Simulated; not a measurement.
# Puckered GeSe bilayer (AB) in a perpendicular field, part 4 of 4

Wanted: the out-of-plane response of the puckered GeSe bilayer (AB). A positive field points along +c.

Plane-wave DFT, PBE-D3(BJ), built-in PAW (the session's first sound run).

So far, equivalent conductor thickness p/(ε₀AE) (Å): step 8 (response, atoms held, PBE D3(BJ)) 10.2; step 11 (LDA) 10.2; step 14 (PBE) 10.2; step 17 (r2SCAN) 10.1; step 21 (HSE06) 10.1.

**22. The same run with other settings**

This step: plane-wave DFT, PBE-D3(BJ), built-in PAW.

A run with a changed input: it repeats the earlier run at 0.1 V/Å with basis.ecutwfc to 250 eV.

Contents of input.yaml:

```yaml
crystal:
  lattice:
    - [4.3158741467, 0.0, 0.0]
    - [0.0, 3.9295510464, 0.0]
    - [0.0, 0.0, 26.071278662]
  atoms:
    - { symbol: Ge, position: [0.0459451738, 0.0, 0.3452074644] }
    - { symbol: Se, position: [0.4524343159, 0.5, 0.3458589317] }
    - { symbol: Se, position: [0.9536181761, 0.0, 0.4412433424] }
    - { symbol: Ge, position: [0.5480023341, 0.5, 0.4427654303] }
    - { symbol: Ge, position: [0.0480023341, 0.5, 0.5572345697] }
    - { symbol: Se, position: [0.4536181761, 0.0, 0.5587566576] }
    - { symbol: Se, position: [0.9524343159, 0.5, 0.6541410683] }
    - { symbol: Ge, position: [0.5459451738, 0.0, 0.6547925356] }
kpoints:
  mp_grid: { grid: [10, 12, 1] }
  band_path:
    path:
      - [0, 0, 0]
      - [0.5, 0, 0]
      - [0.5, 0.5, 0]
      - [0, 0, 0]
      - [0, 0.5, 0]
      - [0.5, 0.5, 0]
    npoints: 16
hamiltonian:
  xc: pbe
  dispersion: d3bj
scf:
  occupations: { method: fermi_dirac, width: 0.02585 }
  convergence: { dr2_threshold: 1.0e-10 }
efield:
  axis: 3
  dipole_correction: true
  ramp_position: 0.9578
  ramp_width: 0.0844
  amplitude: 0.1
output:
  write_potential: true
  write_density: true
  volumetric_format: npy
basis:
  ecutwfc: "250 eV"
```

Started as:

```
dft run input.yaml --threads 4 --pin off --max-ram 12288MiB --backend cpu --events-out ev --progress --plain --runs-dir out
```

Numbers of over 12 decimals in the logs are rounded to 6 here.

Log:

```text
Warning: basis.ecutwfc = 250 eV is below the records' recommended 420 eV, and the density's cutoff is lower with it unless basis.ecutrho_ratio is high enough to keep the records' density cutoff: compare with a run at a higher cutoff
[...]
Crystal: 8 atoms, lattice volume = 442.154 Å³
Basis set: ecut = 250 eV, 3991 PW (Γ)
Bands: 72, of which v1, the nominal top of the filled ones, is band 60 counted from 1 (59 counted from 0)
Symmetry: 2 space group operations
k-points: 42 of 120 (time reversal used)
[...]
SCF iter  13: F=-39053.731588 eV  HF=-39053.731588 eV  |F-HF|=4.37e-11  |Δ(HF+E_count)|=  1.89e-10  Δρ=7.05e-8  dr2=4.48e-11  ethr=1.00e-12  p=0.095 e·Å  D=3.90e-2 V/Å  ΔV_dip=-1.02 eV  dr2_dipole=3.50e-13  V_vac-E_F(+/−)=4.69/3.39 eV  ⟨swp⟩=9.3  Hψ=8612  notcnv=0
WARN: efield: at this solve's end the planar-averaged density reaches 7.64e-5 e/Å³ inside the ramp window [0.9194, 0.0806] (bound 1e-5 e/Å³), and -6.48e-5 e/Å³ on another of its planes; by the running means of the window's planes the mean density over a ramp is at most 1.20e-5 e/Å³, which is held to the bound (the quickstart, § The vacuum guard, A window that rings); the window's nearer edge stands 6.90 Å from this s [...]
[...]
SCF 1 converged in 13 iterations: F = -39053.731588 eV  dr2 = 4.48e-11
[...]
SCF converged after 13 iterations
Free energy (F): -39053.731588 eV
[...]
Internal energy: -39053.731588 eV  (E = F + TS)
E sigma→0 (E₀):  -39053.731588 eV
Fermi energy:    1.415348 eV
Dipole field:    D = 0.039031 V/Å  (p = 0.095371 e·Å, saw-weighted, corrected)
Work function:   not extracted (applied field tilts the vacuum); planar V_es + V_field profile in the machine report
[...]
Vacuum region:   at the solve's end the planar-averaged density reaches 7.64e-5 e/Å³ inside the ramp window [0.9194, 0.0806] (bound 1e-5 e/Å³), and -6.48e-5 e/Å³ on another of its planes; by the running means of the window's planes the mean density over a ramp is at most 1.20e-5 e/Å³, which is held to the bound (the quickstart, § The vacuum guard, A window that rings)
[...]
--- Band table (eV; the first three rows and the last of 42) ---
  k-point 0: bands = [... 56 lower, -0.9400, -0.7723, 0.2360, 0.3379, 2.0774, 3.3958, 3.5880, 3.6579, ... 8 higher]
  k-point 1: bands = [... 56 lower, -0.8094, -0.6791, 0.2423, 0.3335, 2.0818, 3.4562, 3.7518, 3.8765, ... 8 higher]
  k-point 2: bands = [... 56 lower, -0.5520, -0.5091, 0.2219, 0.2754, 2.1122, 3.3423, 3.6764, 3.7117, ... 8 higher]
  k-point 41: bands = [... 56 lower, -0.8861, -0.8762, -0.8405, -0.8270, 3.8182, 3.8571, 3.9655, 4.0307, ... 8 higher]
```

Wall time 43 s (4 threads of Arm Neoverse V1, shared host); peak memory 0.98 GiB; 2.8 min of CPU time.

```tsv
quantity	this run	earlier run	difference
dipole along the normal (e·Å)	0.09537	0.09544	-7.4e-5
gap along the path (eV)	1.157	1.141	0.015
smallest direct gap along the path (eV)	1.157	1.141	0.016
gap on the k-mesh (eV)	1.173	1.157	0.016
```

What moves beyond 0.01 in its unit (for the dipole 0.5 % and 5e-5 e·Å): gap on the k-mesh (+0.016 eV), smallest direct gap along the path (+0.016 eV) and gap along the path (+0.0154 eV).

With this change the program also warns of density in the ramp of the sawtooth; these numbers are not the system's.

**23. The same run with other settings: basis.ecutrho_ratio = 8**

Another changed input: it repeats the earlier run at 0.1 V/Å with basis.ecutrho_ratio to 8.

input.yaml: that of step 22 with these lines changed.

```diff
@@ -42,2 +42,2 @@
 basis:
-  ecutwfc: "250 eV"
+  ecutrho_ratio: 8
```

Log:

```text
[...]
Crystal: 8 atoms, lattice volume = 442.154 Å³
Basis set: ecut = 420 eV, 8661 PW (Γ)
Bands: 72, of which v1, the nominal top of the filled ones, is band 60 counted from 1 (59 counted from 0)
Symmetry: 2 space group operations
k-points: 42 of 120 (time reversal used)
[...]
SCF iter  15: F=-39060.271094 eV  HF=-39060.271094 eV  |F-HF|=2.04e-10  |Δ(HF+E_count)|=  7.28e-11  Δρ=3.93e-8  dr2=4.24e-11  ethr=1.00e-12  p=0.095 e·Å  D=3.91e-2 V/Å  ΔV_dip=-1.02 eV  dr2_dipole=6.35e-12  V_vac-E_F(+/−)=4.66/3.35 eV  ⟨swp⟩=1.0  Hψ=6019  notcnv=0
[...]
SCF 1 converged in 15 iterations: F = -39060.271094 eV  dr2 = 4.24e-11
[...]
SCF converged after 15 iterations
Free energy (F): -39060.271094 eV
[...]
Internal energy: -39060.271094 eV  (E = F + TS)
E sigma→0 (E₀):  -39060.271094 eV
Fermi energy:    1.449751 eV
Dipole field:    D = 0.039062 V/Å  (p = 0.095448 e·Å, saw-weighted, corrected)
Work function:   not extracted (applied field tilts the vacuum); planar V_es + V_field profile in the machine report
[...]
--- Band table (eV; the first three rows and the last of 42) ---
  k-point 0: bands = [... 56 lower, -0.9113, -0.7441, 0.2702, 0.3725, 2.1025, 3.4169, 3.6072, 3.6604, ... 8 higher]
  k-point 1: bands = [... 56 lower, -0.7795, -0.6496, 0.2763, 0.3682, 2.1063, 3.4821, 3.7694, 3.8783, ... 8 higher]
  k-point 2: bands = [... 56 lower, -0.5198, -0.4777, 0.2559, 0.3094, 2.1369, 3.3711, 3.7026, 3.7361, ... 8 higher]
  k-point 41: bands = [... 56 lower, -0.8560, -0.8474, -0.8106, -0.7986, 3.8417, 3.8803, 3.9887, 4.0532, ... 8 higher]
```

The job ended after 99 s (4 threads; peak memory 2 GiB).

Numbers from this step:

```
gap on the k-mesh                  : 1.157 eV
dipole along the normal            : 0.09545 e·Å
gap along the path                 : 1.141 eV
smallest direct gap along the path : 1.141 eV
gap, the smaller of path and mesh  : 1.141 eV
```

The electronic bands at the labelled points (eV, zero at the Fermi level of the run, which the smearing sets inside the gap):

```tsv
point	band 57	band 58	band 59	band 60	band 61	band 62	band 63	band 64
Γ	-2.36	-2.19	-1.18	-1.08	0.65	1.97	2.16	2.21
X	-1.20	-1.18	-0.90	-0.88	0.85	0.86	1.23	1.25
S	-2.31	-2.30	-2.26	-2.25	2.39	2.43	2.54	2.60
Γ	-2.36	-2.19	-1.18	-1.08	0.65	1.97	2.16	2.21
Y	-1.67	-1.56	-1.53	-1.46	0.80	0.84	0.93	0.94
S	-2.31	-2.30	-2.26	-2.25	2.39	2.43	2.54	2.60
```

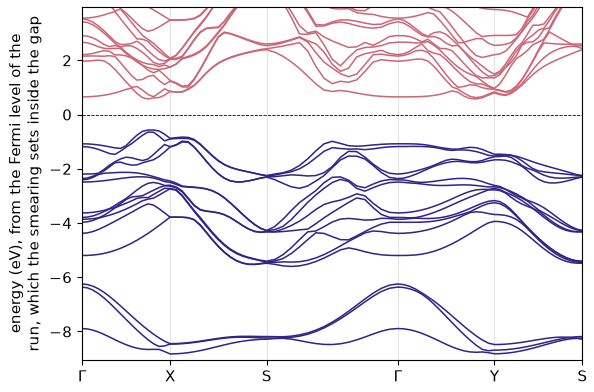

Electronic bands along the path; lines of filled and empty bands in two colours.

```tsv
quantity	this run	earlier run	difference
dipole along the normal (e·Å)	0.09545	0.09544	3.3e-6
gap along the path (eV)	1.141	1.141	-9.0e-6
smallest direct gap along the path (eV)	1.141	1.141	-9.0e-6
gap on the k-mesh (eV)	1.157	1.157	-9.6e-6
```

Nothing in the table moves by 0.01 in its unit (for the dipole 0.5 % and 5e-5 e·Å).

**24. What came out**

```yaml
gap_without_field: 1.15 eV
ionisation_energy_upper_face: 4.61 eV
electron_affinity_upper_face: 3.46 eV
equivalent_conductor_thickness_atoms_held: 10.2 Å
equivalent_conductor_thickness_lda: 10.2 Å
equivalent_conductor_thickness_pbe: 10.2 Å
equivalent_conductor_thickness_r2scan: 10.1 Å
equivalent_conductor_thickness_hse06: 10.1 Å
```

The induced dipole equals that of a perfect conductor 10.18 Å thick, while the outer atoms lie 8.07 Å apart; an out-of-plane ε follows only once a thickness t is chosen, by 1 − 1/ε = 10.18 Å / t. The gap goes from 1.15 eV to 0.99 eV at 0.5 V/Å. Across the functionals the thickness runs from 10.06 to 10.18 Å; those runs use a coarser k-mesh, so they are to be compared with each other. With the field reversed the gap is 1.07 eV at -0.3 V/Å. Semilocal functionals give gaps that are too small, and excitons are not included. Spin-orbit coupling is left out.

[Logs are printed without paths, hosts, clocks, repeated set-up lines and the standing remarks that a program may print on its own settings, such as how far it seeks lower states.]

[Hosts, paths, dates, database ids (printed as entryN), source tags and the programs' standing remarks are cut or masked in the printed files.]

[Maps of the electrostatic potential energy from the program leave out the sawtooth potential of an applied field or a dipole correction, so their vacuum need not be flat; planar profiles and work functions include it.]
